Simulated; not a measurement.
## Single-point calculation of SnCl$_{3}$

- system: SnCl$_{3}$, multiplicity 2
- method: MP2/def2-SVP, UHF, core potentials def2-SVP

The geometry was optimised with PBE0/def2-SVP.

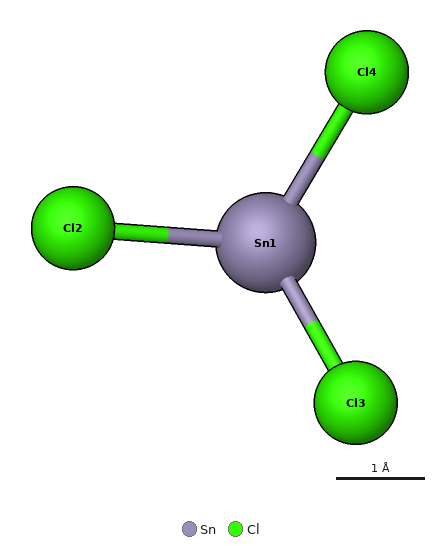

*The input geometry (ball-and-stick view, seen on its broad side; atoms are numbered from 1 in the order of the input). Sticks mark near contacts.*

## Input
```yaml
crystal:
  periodic: [false, false, false]
  atoms:
    - {symbol: Sn, position_ang: [0.204417, -0.166014, -0.146100]}
    - {symbol: Cl, position_ang: [1.966294, -1.555582, 0.593987]}
    - {symbol: Cl, position_ang: [-1.200270, -1.454730, -1.542210]}
    - {symbol: Cl, position_ang: [1.142259, 1.560226, -1.458977]}
basis:
  gaussian: {orbitals: def2-SVP}
correlation: {method: mp2, frozen_orbitals: {Cl: 5, Sn: 4}}
magnetization: {spin_polarized: true, initial_magnetization: 1}
```

Hardware: 1 thread of Arm Neoverse N1, 24 GiB of memory available, shared host.

Launch command:
```bash
dft run input.yaml --threads 1 --pin off --max-ram 3480MiB --events-out events.jsonl --progress --plain --runs-dir runs
```

## What the program printed
```
Functional definition: HF
  name "HF"
  exchange = exact_x
  correlation = 0
816 factors; integrals over basis functions are off by at most 2.9e-4 eV
mean field evaluation 1: about -43306.0016 eV, gradient 1.5e1 eV
mean field evaluation 2: about -43306.0159 eV, gradient 1.5e1 eV
mean field evaluation 4: about -43307.8232 eV, gradient 1.6e0 eV
mean field evaluation 8: about -43307.8955 eV, gradient 3.0e-3 eV
mean field -43307.89552337 eV, -1591.5358053380 hartree, gradient 1.6e-6 eV, S^2 0.762955; 0 other end points of the search recorded, 0 dependent functions left out
19 core orbitals not correlated: weight in the atoms' cores, before any rotation towards them, 1.000 or more for the frozen orbitals, at most 0.000 for the correlated occupied ones
reference -43307.89552337 eV, -1591.5358053380 hartree; 18, 17 occupied and 43, 44 virtual orbitals, 816 factors
second order -12.95532269 eV of doubles, -0.00000000 eV of singles
Total energy: -43320.85084607 eV, -1592.0119046656 hartree
```

## Results in brief

```csv
quantity,value
outcome,converged
total energy,−1592.011905 hartree
SCF energy,−1591.535805 hartree
MP2 energy,−1592.011905 hartree
correlation energy,−0.476099 hartree
basis functions,80
⟨S²⟩,0.763
SCF solution under orbital rotations,stable
wall time,3.9 s
peak memory,0.2 GiB
```
